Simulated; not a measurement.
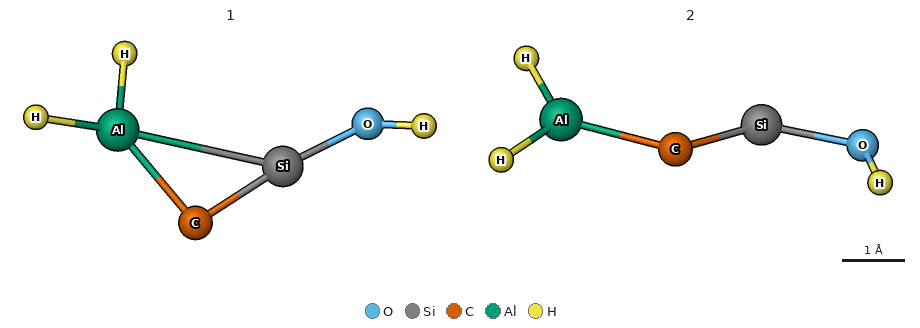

Two geometries of CH₃AlOSi, drawn at one scale. One is the start of a relaxation, the other its converged end. Style: ball-and-stick. Shown from a free direction.

Computed with RKS PBE0-D4/cc-pVDZ. (no spin polarisation; force threshold 0.02 eV/Å; at most 40 steps)

Which one is relaxed?

Answer. Structure 2 is the relaxed one. The run prepares the start of a later molecular dynamics calculation, from a guessed geometry. The largest move after the best rigid fit is that of the C atom, 1.23 Å. Largest moves by element: C 1.23 Å, H 1.01 Å, Si 0.86 Å, O 0.66 Å, Al 0.32 Å. Near-neighbour distances that change, for instance: Al–Si 2.755 → 3.326 Å, O–Si 1.598 → 1.669 Å, Al–C 1.961 → 1.916 Å, C–Si 1.727 → 1.681 Å. Bond angles that change, for instance: Si–C–Al 96.5° → 135.1°, O–Si–C 173.5° → 139.8°, Si–O–H 136.4° → 114.4°. Among other motions, groups turn about Al–C by about 30°. The energy falls by 11.8 kcal/mol in 17 accepted moves (20 points after the start). The largest force component goes from 2.3 to 0.0095 eV/Å. The line search rejected the trial steps at points 2, 7, 15 of the run, counted from 0. Cost: 70 s on 1 thread of Intel(R) Xeon(R) Platinum 8259CL CPU @ 2.50GHz (Skylake/Cascade Lake), on a shared host, peak memory 0.15 GiB.
